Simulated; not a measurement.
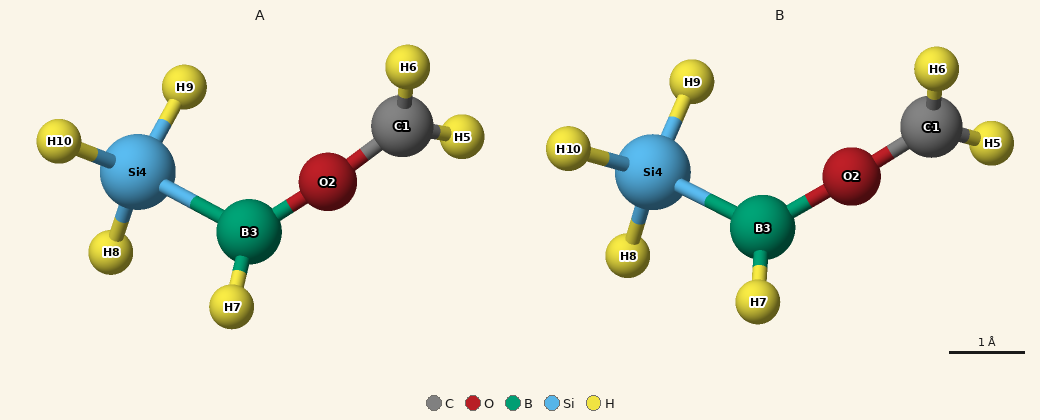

Two geometries of CH6BOSi (charge +1), drawn at one scale. One is the start of a relaxation, the other its converged end. A ball-and-stick model, seen from a free direction.

The calculation used RKS r2SCAN-D4/6-31G. Settings: no spin polarisation; force threshold 0.02 eV/Å; at most 50 steps.

**Which of the two is the end point?**

Structure B is the relaxed one. The run was meant to prepare an end point of a later path (hydrogen shift) calculation, from a guessed geometry; whether the relaxed structure still is that end point isn't judged here. The largest move after the best rigid fit is that of H9, 0.19 Å. Largest moves by element: H 0.19 Å, C 0.13 Å, B 0.12 Å, O 0.09 Å, Si 0.07 Å. Some distances before and after: O2–B3 1.254 → 1.382 Å, B3–Si4 2.103 → 2.053 Å, Si4–H10 1.461 → 1.497 Å, Si4–H9 1.465 → 1.496 Å. Bond angles that change, for instance: O2–B3–H7 126.7° → 114.2°, Si4–B3–H7 117.2° → 126.0°, O2–B3–Si4 116.1° → 119.8°. The energy falls by 9.66 kcal/mol in 7 geometry steps. Largest force component: 4.1 eV/Å at the start, 0.012 eV/Å at the end. The run took 33 s on 1 thread of Arm Neoverse V2, with other jobs on the host, peak memory 0.17 GiB.
